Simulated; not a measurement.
# Band structure of puckered GeSe bilayer in an electric field

Puckered GeSe bilayer, with a = 4.316 Å and b = 3.930 Å in the plane. A PBE calculation by the program (a plane-wave cutoff of 420 eV and 10 × 12 × 1 k-points). The field stands at right angles to the layer. Each panel has its zero at its own valence-band top.

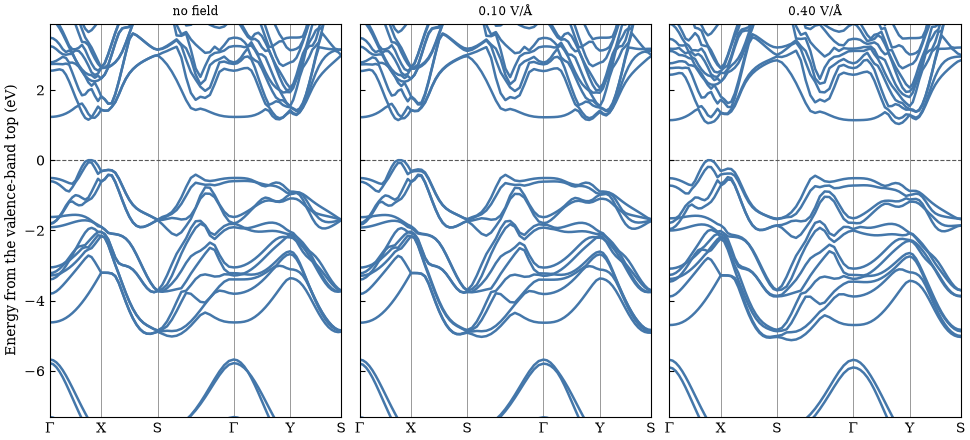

| field | gap on the path (eV) | smallest vertical gap (eV) | valence top | conduction bottom |
| --- | --- | --- | --- | --- |
| no field | 1.15 | 1.15 | between X and Γ (about 25 % of the way from X) | between X and Γ (about 25 % of the way from X) |
| 0.10 V/Å | 1.14 | 1.14 | between X and Γ (about 25 % of the way from X) | between X and Γ (about 25 % of the way from X) |
| 0.40 V/Å | 1.03 | 1.05 | between X and Γ (about 25 % of the way from X) | between Y and Γ (about 19 % of the way from Y) |

The gap on this path is largest with no field, 1.15 eV, and smallest with 0.40 V/Å, 1.03 eV. Gaps from PBE tend to fall short of measured ones, often by a third or more. The run leaves out spin–orbit coupling, which splits some of these bands by up to a few tenths of an eV.

Measured cost of the runs behind these results (PBE-D3(BJ), GeSe, 8 atoms, k-mesh 10×12×1, cutoff 420 eV), all on 4 threads of Arm Neoverse V1, shared host:

| run | runs | wall time |
| --- | --- | --- |
| SCF, bands and DOS | 1 | 98 s |
| SCF and bands | 2 | 1.8 to 1.9 min each |
